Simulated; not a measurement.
## CH$_{7}$O$_{2}$Si: molecular dynamics (part 1 of 3)

System: CH$_{7}$O$_{2}$Si, multiplicity 2.
Method: UKS LDA/def2-SVP.

It belongs to a series of runs on one base structure; here: dynamics from the highest image of the converged band. Figures and captions count atoms from 1; the log counts them from 0 in places.

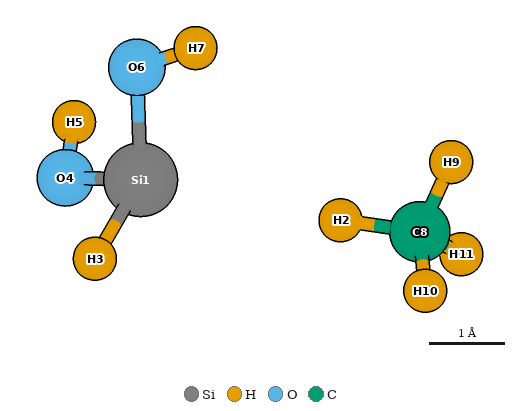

Fig. 1: The structure as given in the input (ball-and-stick view, seen at a tilt; atoms are numbered from 1 in the order of the input). Bond lengths as drawn: C–H 1.11 to 1.12 Å, H–O 0.97 to 0.98 Å, H–Si 1.52 Å and O–Si 1.66 to 1.67 Å.

Input file
```yaml
crystal:
  periodic: [false, false, false]
  atoms:
    - { symbol: Si, position_ang: [-0.163584, 0.140255, -0.34288] }
    - { symbol: H, position_ang: [-0.078708, 0.146969, 2.417657] }
    - { symbol: H, position_ang: [1.308657, 0.106299, -0.718183] }
    - { symbol: O, position_ang: [-0.792422, 1.236163, -1.417813] }
    - { symbol: H, position_ang: [-1.766116, 1.267529, -1.466529] }
    - { symbol: O, position_ang: [-0.928294, -1.317896, -0.618813] }
    - { symbol: H, position_ang: [-0.966018, -1.925568, 0.142135] }
    - { symbol: C, position_ang: [0.021832, -0.042567, 3.512074] }
    - { symbol: H, position_ang: [-0.549539, -0.950671, 3.788071] }
    - { symbol: H, position_ang: [1.09088, -0.184969, 3.763654] }
    - { symbol: H, position_ang: [-0.377386, 0.827955, 4.068226] }
magnetization:
  spin_polarized: true
  initial_magnetization: 1
basis:
  gaussian: { orbitals: def2-SVP }
hamiltonian:
  xc: lda
md:
  timestep: 0.5
  n_steps: 200
  ensemble: nve
  temperature: 300.0
  initial_velocities: maxwell_boltzmann
  seed: 8391
```

Run on 4 threads of Arm Neoverse V2, 24 GiB of memory available, shared host.

Launched with:
```bash
dft run input.yaml --threads 4 --pin off --max-ram 5120MiB --backend cpu --events-out ev --progress --plain --runs-dir out
```

What the program printed
```
Engine: dft, aarch64-unknown-linux-gnu
Functional definition: SPW92
  exchange = slater_x
  correlation = pw_c
1046 factors; their error is unknown
mean field evaluation 1: about -13028.9505 eV, gradient 6.3e1 eV
mean field evaluation 2: about -12972.9046 eV, gradient 1.3e2 eV
mean field evaluation 4: about -13044.1880 eV, gradient 8.6e0 eV
mean field evaluation 8: about -13044.5247 eV, gradient 2.6e-1 eV
mean field evaluation 16: about -13044.4748 eV, gradient 6.5e-5 eV
mean field -13044.47475173 eV, -479.3756052636 hartree, gradient 1.7e-5 eV, S^2 0.750826; 0 other end points of the search recorded, 0 dependent functions left out
the calculation of the forces begins
reference -13044.47478714 eV, -479.3756065648 hartree; 22, 21 occupied and 73, 74 virtual orbitals, 1046 factors
md step     0: t =     0.00 fs  T =   300.0 K  F+E_penalty+E_count = -13044.47475173 eV  E_kin = 0.349002 eV  conserved = -13044.12574973 eV  (28 SCF iters)
these checks for a lower state are left out or cut short: starts, cluster_reference, orbital_swaps, neighbouring_geometries, increment
1046 factors; their error is unknown
mean field -13044.46326305 eV, -479.3751830625 hartree, gradient 7.4e-6 eV, S^2 0.750819; 0 other end points of the search recorded, 0 dependent functions left out
the calculation of the forces begins
reference -13044.46329847 eV, -479.3751843638 hartree; 22, 21 occupied and 73, 74 virtual orbitals, 1046 factors
md step     1: t =     0.50 fs  T =   290.2 K  F+E_penalty+E_count = -13044.46326305 eV  E_kin = 0.337619 eV  conserved = -13044.12564417 eV  (30 SCF iters)
[... from here on the SCF iterations and repeated set-up lines of each step are left out, up to the last step ...]
md step     2: t =     1.00 fs  T =   263.3 K  F+E_penalty+E_count = -13044.43143974 eV  E_kin = 0.306324 eV  conserved = -13044.12511612 eV  (30 SCF iters)
md step     3: t =     1.50 fs  T =   226.6 K  F+E_penalty+E_count = -13044.38792351 eV  E_kin = 0.263610 eV  conserved = -13044.12431305 eV  (30 SCF iters)
md step     4: t =     2.00 fs  T =   190.8 K  F+E_penalty+E_count = -13044.34544479 eV  E_kin = 0.221910 eV  conserved = -13044.12353485 eV  (30 SCF iters)
md step     5: t =     2.50 fs  T =   165.9 K  F+E_penalty+E_count = -13044.31615791 eV  E_kin = 0.193044 eV  conserved = -13044.12311422 eV  (30 SCF iters)
md step     6: t =     3.00 fs  T =   157.6 K  F+E_penalty+E_count = -13044.30660074 eV  E_kin = 0.183371 eV  conserved = -13044.12323017 eV  (29 SCF iters)
md step     7: t =     3.50 fs  T =   164.4 K  F+E_penalty+E_count = -13044.31501790 eV  E_kin = 0.191224 eV  conserved = -13044.12379397 eV  (30 SCF iters)
md step     8: t =     4.00 fs  T =   179.0 K  F+E_penalty+E_count = -13044.33269026 eV  E_kin = 0.208182 eV  conserved = -13044.12450803 eV  (30 SCF iters)
md step     9: t =     4.50 fs  T =   192.0 K  F+E_penalty+E_count = -13044.34841628 eV  E_kin = 0.223369 eV  conserved = -13044.12504736 eV  (30 SCF iters)
md step    10: t =     5.00 fs  T =   196.2 K  F+E_penalty+E_count = -13044.35348806 eV  E_kin = 0.228266 eV  conserved = -13044.12522191 eV  (30 SCF iters)
md step    11: t =     5.50 fs  T =   188.8 K  F+E_penalty+E_count = -13044.34471552 eV  E_kin = 0.219687 eV  conserved = -13044.12502893 eV  (31 SCF iters)
md step    12: t =     6.00 fs  T =   171.9 K  F+E_penalty+E_count = -13044.32461280 eV  E_kin = 0.200005 eV  conserved = -13044.12460754 eV  (31 SCF iters)
md step    13: t =     6.50 fs  T =   150.6 K  F+E_penalty+E_count = -13044.29936010 eV  E_kin = 0.175212 eV  conserved = -13044.12414770 eV  (31 SCF iters)
md step    14: t =     7.00 fs  T =   130.8 K  F+E_penalty+E_count = -13044.27591146 eV  E_kin = 0.152110 eV  conserved = -13044.12380132 eV  (31 SCF iters)
md step    15: t =     7.50 fs  T =   116.9 K  F+E_penalty+E_count = -13044.25962501 eV  E_kin = 0.135996 eV  conserved = -13044.12362948 eV  (31 SCF iters)
md step    16: t =     8.00 fs  T =   111.4 K  F+E_penalty+E_count = -13044.25322260 eV  E_kin = 0.129610 eV  conserved = -13044.12361291 eV  (31 SCF iters)
md step    17: t =     8.50 fs  T =   114.6 K  F+E_penalty+E_count = -13044.25699778 eV  E_kin = 0.133299 eV  conserved = -13044.12369860 eV  (31 SCF iters)
md step    18: t =     9.00 fs  T =   125.3 K  F+E_penalty+E_count = -13044.26958251 eV  E_kin = 0.145735 eV  conserved = -13044.12384762 eV  (30 SCF iters)
md step    19: t =     9.50 fs  T =   141.4 K  F+E_penalty+E_count = -13044.28855943 eV  E_kin = 0.164508 eV  conserved = -13044.12405126 eV  (31 SCF iters)
md step    20: t =    10.00 fs  T =   160.2 K  F+E_penalty+E_count = -13044.31066563 eV  E_kin = 0.186354 eV  conserved = -13044.12431207 eV  (31 SCF iters)
md step    21: t =    10.50 fs  T =   178.1 K  F+E_penalty+E_count = -13044.33183240 eV  E_kin = 0.207219 eV  conserved = -13044.12461302 eV  (31 SCF iters)
md step    22: t =    11.00 fs  T =   191.4 K  F+E_penalty+E_count = -13044.34751688 eV  E_kin = 0.222623 eV  conserved = -13044.12489388 eV  (31 SCF iters)
md step    23: t =    11.50 fs  T =   196.5 K  F+E_penalty+E_count = -13044.35366447 eV  E_kin = 0.228611 eV  conserved = -13044.12505319 eV  (30 SCF iters)
md step    24: t =    12.00 fs  T =   191.9 K  F+E_penalty+E_count = -13044.34824113 eV  E_kin = 0.223253 eV  conserved = -13044.12498790 eV  (30 SCF iters)
md step    25: t =    12.50 fs  T =   178.8 K  F+E_penalty+E_count = -13044.33272149 eV  E_kin = 0.208060 eV  conserved = -13044.12466156 eV  (30 SCF iters)
md step    26: t =    13.00 fs  T =   161.9 K  F+E_penalty+E_count = -13044.31252112 eV  E_kin = 0.188359 eV  conserved = -13044.12416230 eV  (30 SCF iters)
md step    27: t =    13.50 fs  T =   147.7 K  F+E_penalty+E_count = -13044.29556063 eV  E_kin = 0.171867 eV  conserved = -13044.12369315 eV  (30 SCF iters)
md step    28: t =    14.00 fs  T =   142.4 K  F+E_penalty+E_count = -13044.28916433 eV  E_kin = 0.165692 eV  conserved = -13044.12347201 eV  (30 SCF iters)
md step    29: t =    14.50 fs  T =   148.9 K  F+E_penalty+E_count = -13044.29678460 eV  E_kin = 0.173184 eV  conserved = -13044.12360100 eV  (31 SCF iters)
md step    30: t =    15.00 fs  T =   165.4 K  F+E_penalty+E_count = -13044.31644910 eV  E_kin = 0.192439 eV  conserved = -13044.12401052 eV  (31 SCF iters)
md step    31: t =    15.50 fs  T =   186.7 K  F+E_penalty+E_count = -13044.34175993 eV  E_kin = 0.217243 eV  conserved = -13044.12451736 eV  (31 SCF iters)
md step    32: t =    16.00 fs  T =   206.0 K  F+E_penalty+E_count = -13044.36463950 eV  E_kin = 0.239706 eV  conserved = -13044.12493343 eV  (31 SCF iters)
md step    33: t =    16.50 fs  T =   217.6 K  F+E_penalty+E_count = -13044.37825374 eV  E_kin = 0.253116 eV  conserved = -13044.12513758 eV  (31 SCF iters)
md step    34: t =    17.00 fs  T =   218.2 K  F+E_penalty+E_count = -13044.37898508 eV  E_kin = 0.253892 eV  conserved = -13044.12509333 eV  (31 SCF iters)
md step    35: t =    17.50 fs  T =   208.3 K  F+E_penalty+E_count = -13044.36712068 eV  E_kin = 0.242288 eV  conserved = -13044.12483287 eV  (30 SCF iters)
md step    36: t =    18.00 fs  T =   190.8 K  F+E_penalty+E_count = -13044.34642690 eV  E_kin = 0.221991 eV  conserved = -13044.12443639 eV  (30 SCF iters)
md step    37: t =    18.50 fs  T =   171.0 K  F+E_penalty+E_count = -13044.32293579 eV  E_kin = 0.198930 eV  conserved = -13044.12400544 eV  (30 SCF iters)
md step    38: t =    19.00 fs  T =   154.5 K  F+E_penalty+E_count = -13044.30332888 eV  E_kin = 0.179686 eV  conserved = -13044.12364305 eV  (30 SCF iters)
md step    39: t =    19.50 fs  T =   146.0 K  F+E_penalty+E_count = -13044.29327376 eV  E_kin = 0.169839 eV  conserved = -13044.12343480 eV  (30 SCF iters)
md step    40: t =    20.00 fs  T =   148.4 K  F+E_penalty+E_count = -13044.29603304 eV  E_kin = 0.172599 eV  conserved = -13044.12343397 eV  (29 SCF iters)
md step    41: t =    20.50 fs  T =   161.6 K  F+E_penalty+E_count = -13044.31160408 eV  E_kin = 0.187954 eV  conserved = -13044.12365002 eV  (30 SCF iters)
md step    42: t =    21.00 fs  T =   182.7 K  F+E_penalty+E_count = -13044.33658162 eV  E_kin = 0.212540 eV  conserved = -13044.12404183 eV  (30 SCF iters)
md step    43: t =    21.50 fs  T =   206.6 K  F+E_penalty+E_count = -13044.36484255 eV  E_kin = 0.240323 eV  conserved = -13044.12451941 eV  (31 SCF iters)
md step    44: t =    22.00 fs  T =   227.0 K  F+E_penalty+E_count = -13044.38900888 eV  E_kin = 0.264052 eV  conserved = -13044.12495727 eV  (31 SCF iters)
md step    45: t =    22.50 fs  T =   238.3 K  F+E_penalty+E_count = -13044.40244410 eV  E_kin = 0.277220 eV  conserved = -13044.12522459 eV  (31 SCF iters)
md step    46: t =    23.00 fs  T =   237.3 K  F+E_penalty+E_count = -13044.40128356 eV  E_kin = 0.276053 eV  conserved = -13044.12523042 eV  (31 SCF iters)
md step    47: t =    23.50 fs  T =   224.2 K  F+E_penalty+E_count = -13044.38579235 eV  E_kin = 0.260824 eV  conserved = -13044.12496855 eV  (32 SCF iters)
md step    48: t =    24.00 fs  T =   202.7 K  F+E_penalty+E_count = -13044.36038662 eV  E_kin = 0.235855 eV  conserved = -13044.12453153 eV  (31 SCF iters)
md step    49: t =    24.50 fs  T =   178.8 K  F+E_penalty+E_count = -13044.33212066 eV  E_kin = 0.208039 eV  conserved = -13044.12408214 eV  (32 SCF iters)
md step    50: t =    25.00 fs  T =   158.5 K  F+E_penalty+E_count = -13044.30814275 eV  E_kin = 0.184360 eV  conserved = -13044.12378318 eV  (32 SCF iters)
md step    51: t =    25.50 fs  T =   145.7 K  F+E_penalty+E_count = -13044.29317287 eV  E_kin = 0.169443 eV  conserved = -13044.12373036 eV  (32 SCF iters)
md step    52: t =    26.00 fs  T =   141.1 K  F+E_penalty+E_count = -13044.28804757 eV  E_kin = 0.164136 eV  conserved = -13044.12391118 eV  (32 SCF iters)
md step    53: t =    26.50 fs  T =   142.4 K  F+E_penalty+E_count = -13044.28992808 eV  E_kin = 0.165714 eV  conserved = -13044.12421375 eV  (32 SCF iters)
md step    54: t =    27.00 fs  T =   145.7 K  F+E_penalty+E_count = -13044.29402131 eV  E_kin = 0.169536 eV  conserved = -13044.12448500 eV  (32 SCF iters)
md step    55: t =    27.50 fs  T =   147.3 K  F+E_penalty+E_count = -13044.29591730 eV  E_kin = 0.171306 eV  conserved = -13044.12461173 eV  (32 SCF iters)
md step    56: t =    28.00 fs  T =   145.1 K  F+E_penalty+E_count = -13044.29334444 eV  E_kin = 0.168775 eV  conserved = -13044.12456906 eV  (32 SCF iters)
md step    57: t =    28.50 fs  T =   139.4 K  F+E_penalty+E_count = -13044.28661220 eV  E_kin = 0.162202 eV  conserved = -13044.12440989 eV  (31 SCF iters)
md step    58: t =    29.00 fs  T =   132.1 K  F+E_penalty+E_count = -13044.27787117 eV  E_kin = 0.153654 eV  conserved = -13044.12421682 eV  (30 SCF iters)
md step    59: t =    29.50 fs  T =   125.4 K  F+E_penalty+E_count = -13044.26988629 eV  E_kin = 0.145829 eV  conserved = -13044.12405679 eV  (30 SCF iters)
md step    60: t =    30.00 fs  T =   121.2 K  F+E_penalty+E_count = -13044.26500956 eV  E_kin = 0.141049 eV  conserved = -13044.12396052 eV  (30 SCF iters)
md step    61: t =    30.50 fs  T =   121.0 K  F+E_penalty+E_count = -13044.26468692 eV  E_kin = 0.140762 eV  conserved = -13044.12392510 eV  (30 SCF iters)
md step    62: t =    31.00 fs  T =   125.1 K  F+E_penalty+E_count = -13044.26947705 eV  E_kin = 0.145547 eV  conserved = -13044.12392969 eV  (31 SCF iters)
md step    63: t =    31.50 fs  T =   133.6 K  F+E_penalty+E_count = -13044.27934489 eV  E_kin = 0.155388 eV  conserved = -13044.12395658 eV  (31 SCF iters)
md step    64: t =    32.00 fs  T =   146.0 K  F+E_penalty+E_count = -13044.29390969 eV  E_kin = 0.169901 eV  conserved = -13044.12400893 eV  (31 SCF iters)
md step    65: t =    32.50 fs  T =   161.8 K  F+E_penalty+E_count = -13044.31237876 eV  E_kin = 0.188265 eV  conserved = -13044.12411399 eV  (31 SCF iters)
md step    66: t =    33.00 fs  T =   179.5 K  F+E_penalty+E_count = -13044.33313150 eV  E_kin = 0.208829 eV  conserved = -13044.12430281 eV  (31 SCF iters)
md step    67: t =    33.50 fs  T =   196.6 K  F+E_penalty+E_count = -13044.35328320 eV  E_kin = 0.228713 eV  conserved = -13044.12457011 eV  (31 SCF iters)
md step    68: t =    34.00 fs  T =   209.7 K  F+E_penalty+E_count = -13044.36880786 eV  E_kin = 0.243957 eV  conserved = -13044.12485078 eV  (31 SCF iters)
md step    69: t =    34.50 fs  T =   215.4 K  F+E_penalty+E_count = -13044.37556884 eV  E_kin = 0.250535 eV  conserved = -13044.12503426 eV  (31 SCF iters)
md step    70: t =    35.00 fs  T =   211.4 K  F+E_penalty+E_count = -13044.37099843 eV  E_kin = 0.245979 eV  conserved = -13044.12501988 eV  (31 SCF iters)
md step    71: t =    35.50 fs  T =   198.4 K  F+E_penalty+E_count = -13044.35560926 eV  E_kin = 0.230836 eV  conserved = -13044.12477340 eV  (32 SCF iters)
md step    72: t =    36.00 fs  T =   179.8 K  F+E_penalty+E_count = -13044.33347538 eV  E_kin = 0.209119 eV  conserved = -13044.12435678 eV  (31 SCF iters)
md step    73: t =    36.50 fs  T =   161.0 K  F+E_penalty+E_count = -13044.31122947 eV  E_kin = 0.187312 eV  conserved = -13044.12391741 eV  (30 SCF iters)
md step    74: t =    37.00 fs  T =   148.0 K  F+E_penalty+E_count = -13044.29577057 eV  E_kin = 0.172140 eV  conserved = -13044.12363019 eV  (31 SCF iters)
md step    75: t =    37.50 fs  T =   144.4 K  F+E_penalty+E_count = -13044.29158292 eV  E_kin = 0.167972 eV  conserved = -13044.12361141 eV  (30 SCF iters)
md step    76: t =    38.00 fs  T =   150.5 K  F+E_penalty+E_count = -13044.29896186 eV  E_kin = 0.175106 eV  conserved = -13044.12385619 eV  (31 SCF iters)
md step    77: t =    38.50 fs  T =   163.2 K  F+E_penalty+E_count = -13044.31406322 eV  E_kin = 0.189814 eV  conserved = -13044.12424962 eV  (31 SCF iters)
md step    78: t =    39.00 fs  T =   177.1 K  F+E_penalty+E_count = -13044.33063605 eV  E_kin = 0.206001 eV  conserved = -13044.12463547 eV  (28 SCF iters)
md step    79: t =    39.50 fs  T =   187.0 K  F+E_penalty+E_count = -13044.34243854 eV  E_kin = 0.217553 eV  conserved = -13044.12488533 eV  (31 SCF iters)
md step    80: t =    40.00 fs  T =   189.4 K  F+E_penalty+E_count = -13044.34528798 eV  E_kin = 0.220356 eV  conserved = -13044.12493152 eV  (31 SCF iters)
md step    81: t =    40.50 fs  T =   183.4 K  F+E_penalty+E_count = -13044.33818555 eV  E_kin = 0.213412 eV  conserved = -13044.12477337 eV  (31 SCF iters)
md step    82: t =    41.00 fs  T =   171.0 K  F+E_penalty+E_count = -13044.32337329 eV  E_kin = 0.198902 eV  conserved = -13044.12447108 eV  (31 SCF iters)
md step    83: t =    41.50 fs  T =   155.8 K  F+E_penalty+E_count = -13044.30539124 eV  E_kin = 0.181259 eV  conserved = -13044.12413224 eV  (31 SCF iters)
md step    84: t =    42.00 fs  T =   142.3 K  F+E_penalty+E_count = -13044.28940834 eV  E_kin = 0.165537 eV  conserved = -13044.12387098 eV  (31 SCF iters)
md step    85: t =    42.50 fs  T =   133.8 K  F+E_penalty+E_count = -13044.27945032 eV  E_kin = 0.155691 eV  conserved = -13044.12375905 eV  (30 SCF iters)
md step    86: t =    43.00 fs  T =   131.9 K  F+E_penalty+E_count = -13044.27728287 eV  E_kin = 0.153487 eV  conserved = -13044.12379567 eV  (31 SCF iters)
md step    87: t =    43.50 fs  T =   136.2 K  F+E_penalty+E_count = -13044.28238792 eV  E_kin = 0.158464 eV  conserved = -13044.12392354 eV  (31 SCF iters)
md step    88: t =    44.00 fs  T =   145.0 K  F+E_penalty+E_count = -13044.29280745 eV  E_kin = 0.168732 eV  conserved = -13044.12407517 eV  (31 SCF iters)
```

Cost: the LDA/def2-SVP dynamics run behind this (11 atoms in its input) took 1.7 min (wall time) on 4 threads of Arm Neoverse V2. The machine was shared, so the time is rough. The program was a development build.
